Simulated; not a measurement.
**Run report: GeH4ClOF, nudged elastic band**

System: GeH4ClOF.
Method: RKS BHLYP-D4/def2-SVP.

It belongs to a series of runs on one base structure; here: band between the two ends. Figures and captions count atoms from 1; the log counts them from 0 in places.

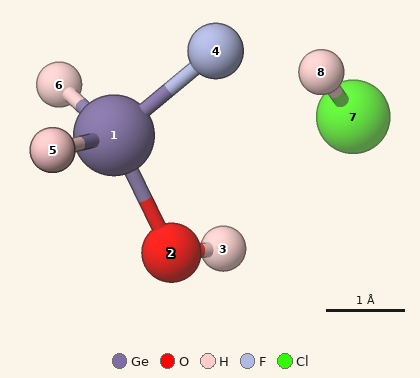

*The structure as given in the input (ball-and-stick view, seen at a tilt; atoms are numbered from 1 in the order of the input). Sticks mark near contacts.*

Bond lengths as drawn: Cl–H 1.29 Å, F–Ge 1.76 Å, Ge–H 1.52 Å, Ge–O 1.74 Å and H–O 0.96 Å.

Input file
```yaml
crystal:
  periodic: [false, false, false]
  atoms:
    - { symbol: Ge, position_ang: [-0.373176, 0.222622, 0.015412] }
    - { symbol: O, position_ang: [-0.795611, 0.18353, 1.70485] }
    - { symbol: H, position_ang: [-0.515327, -0.609558, 2.164988] }
    - { symbol: F, position_ang: [1.356852, -0.071442, -0.052739] }
    - { symbol: H, position_ang: [-0.601973, 1.634988, -0.487337] }
    - { symbol: H, position_ang: [-0.980814, -0.911774, -0.797198] }
    - { symbol: Cl, position_ang: [1.363093, -2.338158, 2.000882] }
    - { symbol: H, position_ang: [1.770256, -1.44171, 1.165641] }
basis:
  gaussian: { orbitals: def2-SVP }
hamiltonian:
  xc: { name: BHLYP }
  dispersion: d4
neb:
  order_check: false
  images: 7
  f_tol: 0.03
  max_iterations: 60
  final_atoms:
    - { symbol: Ge, position_ang: [0.42403932, -0.21108071, -0.27781806] }
    - { symbol: O, position_ang: [-0.59518539, -0.2717933, 2.23889638] }
    - { symbol: H, position_ang: [-1.30505061, -0.88523089, 2.42352439] }
    - { symbol: F, position_ang: [1.05902455, -0.13911949, -1.88960098] }
    - { symbol: H, position_ang: [0.47808593, 1.2140698, 0.2251442] }
    - { symbol: H, position_ang: [-0.88898879, -0.9514771, -0.42796758] }
    - { symbol: Cl, position_ang: [1.87718238, -1.44027767, 0.75359814] }
    - { symbol: H, position_ang: [0.17419261, -0.64659264, 2.66872251] }
  initial_path:
    images:
      - { positions_ang: [[-0.373176, 0.222622, 0.015412], [-0.795611, 0.18353, 1.70485], [-0.515327, -0.609558, 2.164988], [1.356852, -0.071442, -0.052739], [-0.601973, 1.634988, -0.487337], [-0.980814, -0.911774, -0.797198], [1.363093, -2.338158, 2.000882], [1.770256, -1.44171, 1.165641]] }
      - { positions_ang: [[-0.27032388, 0.17540882, 0.01492171], [-0.61663209, 0.12050402, 1.81056069], [-0.63783398, -0.54898725, 2.22364612], [1.43040978, -0.03779745, -0.1535767], [-0.61828022, 1.55647212, -0.48580171], [-0.8997683, -0.98526134, -0.74862665], [1.35122726, -2.25301806, 1.69644496], [1.48450142, -1.35882286, 1.35693058]] }
      - { positions_ang: [[-0.16747176, 0.12819564, 0.01443142], [-0.43765318, 0.05747804, 1.91627138], [-0.76034095, -0.4884165, 2.28230423], [1.50396756, -0.0041529, -0.2544144], [-0.63458743, 1.47795625, -0.48426642], [-0.8187226, -1.05874869, -0.7000553], [1.33936153, -2.16787813, 1.39200792], [1.19874684, -1.27593572, 1.54822017]] }
      - { positions_ang: [[-0.06461964, 0.08098247, 0.01394113], [-0.25867426, -0.00554794, 2.02198207], [-0.88284793, -0.42784575, 2.34096235], [1.57752534, 0.02949166, -0.3552521], [-0.65089465, 1.39944037, -0.48273113], [-0.7376769, -1.13223603, -0.65148395], [1.32749579, -2.08273819, 1.08757088], [0.91299225, -1.19304859, 1.73950975]] }
      - { positions_ang: [[0.03823248, 0.03376929, 0.01345084], [-0.07969535, -0.06857392, 2.12769276], [-1.00535491, -0.367275, 2.39962046], [1.65108311, 0.06313621, -0.4560898], [-0.66720186, 1.3209245, -0.48119584], [-0.6566312, -1.20572337, -0.6029126], [1.31563005, -1.99759825, 0.78313383], [0.62723767, -1.11016145, 1.93079934]] }
      - { positions_ang: [[0.13468419, -0.02744321, -0.05936638], [-0.20856786, -0.11937877, 2.15549367], [-1.08027883, -0.49676397, 2.40559645], [1.50306847, 0.01257229, -0.8144676], [-0.38087991, 1.29421082, -0.30461083], [-0.7147206, -1.1421618, -0.55917635], [1.45601813, -1.85826811, 0.77574991], [0.5139764, -0.99426925, 2.11528013]] }
      - { positions_ang: [[0.2311359, -0.08865571, -0.13218361], [-0.33744037, -0.17018361, 2.18329457], [-1.15520276, -0.62625294, 2.41157243], [1.35505383, -0.03799164, -1.17284539], [-0.09455797, 1.26749715, -0.12802582], [-0.77280999, -1.07860024, -0.51544009], [1.59640621, -1.71893796, 0.76836599], [0.40071514, -0.87837705, 2.29976093]] }
      - { positions_ang: [[0.32758761, -0.14986821, -0.20500083], [-0.46631288, -0.22098845, 2.21109548], [-1.23012668, -0.75574191, 2.41754841], [1.20703919, -0.08855556, -1.53122319], [0.19176398, 1.24078347, 0.04855919], [-0.83089939, -1.01503867, -0.47170384], [1.73679429, -1.57960781, 0.76098206], [0.28745387, -0.76248485, 2.48424172]] }
      - { positions_ang: [[0.42403932, -0.21108071, -0.27781806], [-0.59518539, -0.2717933, 2.23889638], [-1.30505061, -0.88523089, 2.42352439], [1.05902455, -0.13911949, -1.88960098], [0.47808593, 1.2140698, 0.2251442], [-0.88898879, -0.9514771, -0.42796758], [1.87718238, -1.44027767, 0.75359814], [0.17419261, -0.64659264, 2.66872251]] }
```

Hardware: 2 threads of Arm Neoverse V2, 24 GiB of memory available, shared host.

Command:
```bash
dft run input.yaml --threads 2 --pin off --max-ram 3072MiB --backend cpu --events-out ev --progress --plain --runs-dir out
```

The program's output
```
Engine: dft, aarch64-unknown-linux-gnu
Functional definition: BHLYP
  parameter a = 0.5
  exchange = (1 - a)*b88_x + a*exact_x
  correlation = lyp_c
1013 factors; integrals over basis functions are off by at most 3.6e-4 eV
mean field evaluation 1: about -73849.9447 eV, gradient 5.1e1 eV
mean field evaluation 2: about -73847.7327 eV, gradient 6.3e1 eV
mean field evaluation 4: about -73854.1992 eV, gradient 1.9e0 eV
mean field evaluation 8: about -73854.2362 eV, gradient 8.9e-2 eV
mean field evaluation 16: about -73854.2362 eV, gradient 7.1e-5 eV
mean field -73854.23620300 eV, -2714.0931202609 hartree, gradient 7.1e-5 eV, S^2 0.000000; 0 other end points of the search recorded, 0 dependent functions left out
the calculation of the forces begins
reference -73854.23636157 eV, -2714.0931260884 hartree; 35, 35 occupied and 63, 63 virtual orbitals, 1013 factors
1012 factors; integrals over basis functions are off by at most 8.2e-4 eV
mean field evaluation 32: about -73854.5595 eV, gradient 7.6e-5 eV
mean field -73854.55948967 eV, -2714.1050008271 hartree, gradient 7.6e-5 eV, S^2 0.000000; 0 other end points of the search recorded, 0 dependent functions left out
[... from here on the field's lines of each further geometry are left out, up to the last ...]
NEB iter   1: max|band force component| = 3.732e1 eV/Å  barrier→ = 8.0491 eV  barrier← = 8.3832 eV  Δτ_max = 0.2000 Å  (241 SCF iters)
NEB iter   2: max|band force component| = 8.204e0 eV/Å  barrier→ = 1.3382 eV  barrier← = 1.6723 eV  Δτ_max = 0.1994 Å  (226 SCF iters)
NEB iter   3: max|band force component| = 4.233e0 eV/Å  barrier→ = 1.1342 eV  barrier← = 1.4683 eV  Δτ_max = 0.1992 Å  (212 SCF iters)
NEB iter   4: max|band force component| = 1.499e0 eV/Å  barrier→ = 1.0824 eV  barrier← = 1.4166 eV  Δτ_max = 0.1975 Å  (215 SCF iters)
NEB iter   5: max|band force component| = 4.872e-1 eV/Å  barrier→ = 1.0488 eV  barrier← = 1.3830 eV  CI = image 4  Δτ_max = 0.1691 Å  (216 SCF iters)
NEB iter   6: max|band force component| = 1.145e0 eV/Å  barrier→ = 1.0497 eV  barrier← = 1.3839 eV  CI = image 4  Δτ_max = 0.0860 Å  (215 SCF iters)
NEB iter   7: max|band force component| = 2.687e-1 eV/Å  barrier→ = 1.0314 eV  barrier← = 1.3655 eV  CI = image 4  Δτ_max = 0.1685 Å  (220 SCF iters)
NEB iter   8: max|band force component| = 4.203e-1 eV/Å  barrier→ = 1.0114 eV  barrier← = 1.3455 eV  CI = image 4  Δτ_max = 0.0866 Å  (215 SCF iters)
NEB iter   9: max|band force component| = 2.413e-1 eV/Å  barrier→ = 1.0028 eV  barrier← = 1.3370 eV  CI = image 4  Δτ_max = 0.0865 Å  (215 SCF iters)
NEB iter  10: max|band force component| = 1.806e-1 eV/Å  barrier→ = 0.9978 eV  barrier← = 1.3319 eV  CI = image 4  Δτ_max = 0.0867 Å  (218 SCF iters)
NEB iter  11: max|band force component| = 2.230e-1 eV/Å  barrier→ = 0.9962 eV  barrier← = 1.3303 eV  CI = image 4  Δτ_max = 0.0431 Å  (218 SCF iters)
NEB iter  12: max|band force component| = 2.798e-1 eV/Å  barrier→ = 0.9957 eV  barrier← = 1.3298 eV  CI = image 4  Δτ_max = 0.0217 Å  (222 SCF iters)
NEB iter  13: max|band force component| = 1.717e-1 eV/Å  barrier→ = 0.9955 eV  barrier← = 1.3297 eV  CI = image 4  Δτ_max = 0.0215 Å  (211 SCF iters)
NEB iter  14: max|band force component| = 6.684e-2 eV/Å  barrier→ = 0.9954 eV  barrier← = 1.3296 eV  CI = image 4  Δτ_max = 0.0430 Å  (211 SCF iters)
NEB iter  15: max|band force component| = 6.983e-2 eV/Å  barrier→ = 0.9953 eV  barrier← = 1.3295 eV  CI = image 4  Δτ_max = 0.0215 Å  (213 SCF iters)
NEB iter  16: max|band force component| = 7.516e-2 eV/Å  barrier→ = 0.9952 eV  barrier← = 1.3293 eV  CI = image 4  Δτ_max = 0.0108 Å  (216 SCF iters)
NEB iter  17: max|band force component| = 6.433e-2 eV/Å  barrier→ = 0.9951 eV  barrier← = 1.3293 eV  CI = image 4  Δτ_max = 0.0108 Å  (195 SCF iters)
NEB iter  18: max|band force component| = 4.113e-2 eV/Å  barrier→ = 0.9951 eV  barrier← = 1.3292 eV  CI = image 4  Δτ_max = 0.0216 Å  (190 SCF iters)
NEB iter  19: max|band force component| = 3.214e-2 eV/Å  barrier→ = 0.9951 eV  barrier← = 1.3292 eV  CI = image 4  Δτ_max = 0.0216 Å  (218 SCF iters)
NEB iter  20: max|band force component| = 5.354e-2 eV/Å  barrier→ = 0.9951 eV  barrier← = 1.3292 eV  CI = image 4  Δτ_max = 0.0108 Å  (213 SCF iters)
the calculation of the forces begins
reference -73854.54177799 eV, -2714.1043499349 hartree; 35, 35 occupied and 63, 63 virtual orbitals, 1013 factors
1015 factors; integrals over basis functions are off by at most 9.9e-4 eV
mean field evaluation 1216: about -73853.2219 eV, gradient 1.5e-3 eV
mean field -73853.22186848 eV, -2714.0558441547 hartree, gradient 4.1e-5 eV, S^2 0.000000; 1 other end points of the search recorded, 0 dependent functions left out
the calculation of the forces begins
reference -73853.22201959 eV, -2714.0558497082 hartree; 35, 35 occupied and 63, 63 virtual orbitals, 1015 factors
NEB iter  21: max|band force component| = 2.959e-2 eV/Å  barrier→ = 0.9951 eV  barrier← = 1.3292 eV  CI = image 4  Δτ_max = 0.0000 Å  (370 SCF iters)
```

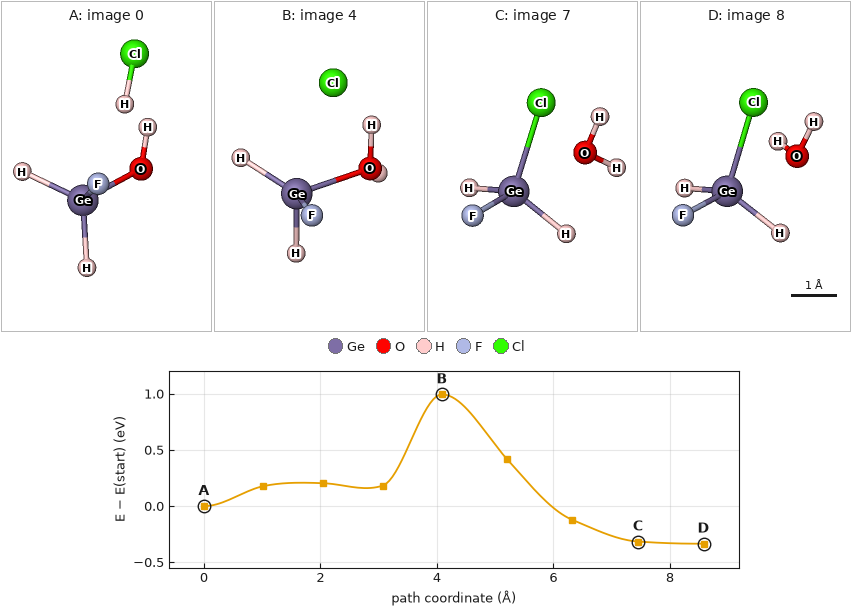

*Images of the last band (counted from 0; ball-and-stick, seen at a tilt) above the energy along the path; the line is a cubic interpolation that uses the forces.*

The highest image is number 4, 0.995 eV above the start and 1.329 eV above the end (the climbing image); the end lies 0.334 eV below the start. A further maximum stands at image 2, 0.204 eV from the start, so the path isn't one elementary step. The path is 8.58 Å long. The band converged in 21 iterations.

```
Total energy: -73853.42145966 eV, -2714.0631789956 hartree
Atom 0 at     0.048089    -0.118639    -0.054614 Å, force    -0.001188    -0.000484     0.002587 eV/Å
Atom 1 at    -0.014520    -0.170118     1.866046 Å, force    -0.001734    -0.002004    -0.002559 eV/Å
Atom 2 at    -0.811345     0.005288     2.372345 Å, force     0.000902     0.001106     0.000725 eV/Å
Atom 3 at     1.604020     0.405919    -0.532841 Å, force     0.001716     0.000429    -0.000657 eV/Å
Atom 4 at    -0.774583     1.174614    -0.124116 Å, force     0.000064    -0.000088     0.000416 eV/Å
Atom 5 at    -0.600667    -1.241442    -0.830048 Å, force     0.000373    -0.000389    -0.000082 eV/Å
Atom 6 at     1.298673    -2.281690     1.026397 Å, force     0.000498    -0.000576    -0.001261 eV/Å
Atom 7 at     0.473632    -1.105435     1.991329 Å, force    -0.000631     0.002007     0.000830 eV/Å
Dipole moment:    -1.114556     0.539766     0.306998 e Å
this run last wrote the band of iteration 21 to [file]
```

The last band as extended XYZ (Å, eV, eV/Å)
```
8
Properties=species:S:1:pos:R:3:forces:R:3 image=0 energy=-73854.41637
Ge   -0.3732    0.2226    0.0154    0.0067   0.0064  -0.0140
O    -0.7956    0.1835    1.7048    0.0033  -0.0113   0.0097
H    -0.5153   -0.6096    2.1650   -0.0026   0.0051   0.0034
F     1.3569   -0.0714   -0.0527   -0.0052   0.0030  -0.0004
H    -0.6020    1.6350   -0.4873    0.0017   0.0011   0.0011
H    -0.9808   -0.9118   -0.7972   -0.0028  -0.0049  -0.0016
Cl    1.3631   -2.3382    2.0009   -0.0016   0.0018   0.0000
H     1.7703   -1.4417    1.1656    0.0004  -0.0011   0.0017
8
Properties=species:S:1:pos:R:3:forces:R:3 image=1 energy=-73854.23811
Ge   -0.3083    0.2571   -0.0633   -0.0012  -0.0006   0.0050
O    -0.3586    0.1315    1.6864   -0.0482   0.0460   0.0165
H    -0.6364   -0.7076    2.0464    0.0300  -0.0850  -0.0209
F     1.3725    0.1286   -0.4568   -0.0071  -0.0296   0.0271
H    -0.7492    1.6587   -0.4411    0.0241   0.0129  -0.0215
H    -1.0085   -0.9091   -0.7471   -0.0180   0.0066   0.0114
Cl    1.3835   -2.5815    1.8749   -0.0418   0.0179   0.0006
H     1.5285   -1.3092    1.8151    0.0622   0.0318  -0.0181
8
Properties=species:S:1:pos:R:3:forces:R:3 image=2 energy=-73854.21201
Ge   -0.2360    0.2308   -0.1050   -0.0015  -0.0086   0.0167
O    -0.0667   -0.1397    1.6191   -0.0102   0.0008  -0.0192
H    -0.8686   -0.1858    2.1367    0.0060   0.0157   0.0094
F     1.4005    0.3758   -0.5976    0.0104   0.0062  -0.0023
H    -0.9056    1.5866   -0.2894   -0.0059  -0.0019   0.0014
H    -0.8559   -0.9352   -0.8600    0.0067  -0.0051  -0.0010
Cl    1.6761   -2.7056    1.8738   -0.0098   0.0210  -0.0065
H     1.0794   -1.5583    1.9369    0.0044  -0.0280   0.0015
8
Properties=species:S:1:pos:R:3:forces:R:3 image=3 energy=-73854.23404
Ge   -0.1446    0.0993   -0.0299   -0.0642   0.0598   0.0191
O    -0.1609   -0.1988    1.7200   -0.0677  -0.0231  -0.0609
H    -0.7496    0.3174    2.2651    0.0400   0.1111  -0.0223
F     1.4770    0.5173   -0.4190   -0.0172   0.0297   0.0313
H    -0.9972    1.3318   -0.2919   -0.0556   0.0468  -0.0460
H    -0.5047   -1.1673   -0.7786    0.0253   0.0204   0.0145
Cl    1.4869   -2.6002    1.3473    0.0304  -0.0723   0.1002
H     0.8164   -1.6311    1.9016    0.1091  -0.1723  -0.0359
8
Properties=species:S:1:pos:R:3:forces:R:3 image=4 energy=-73853.42131
Ge    0.0481   -0.1186   -0.0546   -0.0012  -0.0005   0.0026
O    -0.0145   -0.1701    1.8660   -0.0017  -0.0020  -0.0026
H    -0.8113    0.0053    2.3723    0.0009   0.0011   0.0007
F     1.6040    0.4059   -0.5328    0.0017   0.0004  -0.0007
H    -0.7746    1.1746   -0.1241    0.0001  -0.0001   0.0004
H    -0.6007   -1.2414   -0.8300    0.0004  -0.0004  -0.0001
Cl    1.2987   -2.2817    1.0264    0.0005  -0.0006  -0.0013
H     0.4736   -1.1054    1.9913   -0.0006   0.0020   0.0008
8
Properties=species:S:1:pos:R:3:forces:R:3 image=5 energy=-73853.99859
Ge    0.2200   -0.3384   -0.2643    0.0925  -0.1189  -0.1314
O    -0.0912   -0.0833    2.2250   -0.0349   0.0738   0.2262
H    -0.9418   -0.0369    2.6530   -0.0894  -0.0396   0.1680
F     1.6111    0.3693   -1.0001    0.0277  -0.0271  -0.2657
H    -0.5790    0.9142    0.0798    0.1340  -0.1501   0.1232
H    -0.6075   -1.2338   -1.1789    0.0116   0.0293  -0.2430
Cl    1.2966   -1.9965    0.7622   -0.0234   0.1488  -0.1577
H     0.3150   -0.9259    2.4378   -0.1181   0.0839   0.2804
8
Properties=species:S:1:pos:R:3:forces:R:3 image=6 energy=-73854.53851
Ge    0.3582   -0.3335   -0.4603    0.0236  -0.0101  -0.0522
O    -0.4619   -0.2244    2.3518   -0.1024  -0.0086   0.0354
H    -1.1135   -0.1615    3.0434   -0.0544  -0.0476   0.1225
F     1.4995    0.2456   -1.6200   -0.0037  -0.0378  -0.1776
H    -0.1584    0.9067    0.2237    0.1297   0.0042   0.0327
H    -0.6527   -1.2096   -1.1848   -0.0132   0.0231  -0.0109
Cl    1.5677   -1.6870    0.7213    0.0642   0.0659  -0.0067
H     0.1843   -0.8678    2.6394   -0.0438   0.0110   0.0568
8
Properties=species:S:1:pos:R:3:forces:R:3 image=7 energy=-73854.73165
Ge    0.4207   -0.2494   -0.3366   -0.0033   0.0064   0.0200
O    -0.6866   -0.6285    2.1538   -0.0333  -0.0530  -0.0215
H    -1.1605   -0.1214    2.8093    0.0123   0.0282  -0.0155
F     1.1961    0.0447   -1.8586   -0.0142  -0.0111  -0.0244
H     0.2249    1.1283    0.2580    0.0276   0.0108   0.0014
H    -0.7650   -1.1342   -0.6590   -0.0039   0.0089   0.0367
Cl    1.9196   -1.3724    0.7468    0.0253   0.0224   0.0040
H     0.0741   -0.9987    2.6008   -0.0105  -0.0126  -0.0007
8
Properties=species:S:1:pos:R:3:forces:R:3 image=8 energy=-73854.75051
Ge    0.4240   -0.2111   -0.2778   -0.0056   0.0099   0.0023
O    -0.5952   -0.2718    2.2389   -0.0031  -0.0017   0.0033
H    -1.3051   -0.8852    2.4235    0.0118   0.0035  -0.0019
F     1.0590   -0.1391   -1.8896    0.0031  -0.0023  -0.0042
H     0.4781    1.2141    0.2251    0.0009  -0.0023   0.0002
H    -0.8890   -0.9515   -0.4280   -0.0048  -0.0022   0.0000
Cl    1.8772   -1.4403    0.7536    0.0049  -0.0021   0.0041
H     0.1742   -0.6466    2.6687   -0.0072  -0.0029  -0.0038
```

Key numbers

- outcome: converged
- highest image above the start: 0.995 eV
- highest image above the end: 1.329 eV
- wall time: 5.3 min (CPU time 10 min)
- peak memory: 0.22 GiB

Notes

Whether the highest image is a saddle point, and of what order, was not checked.
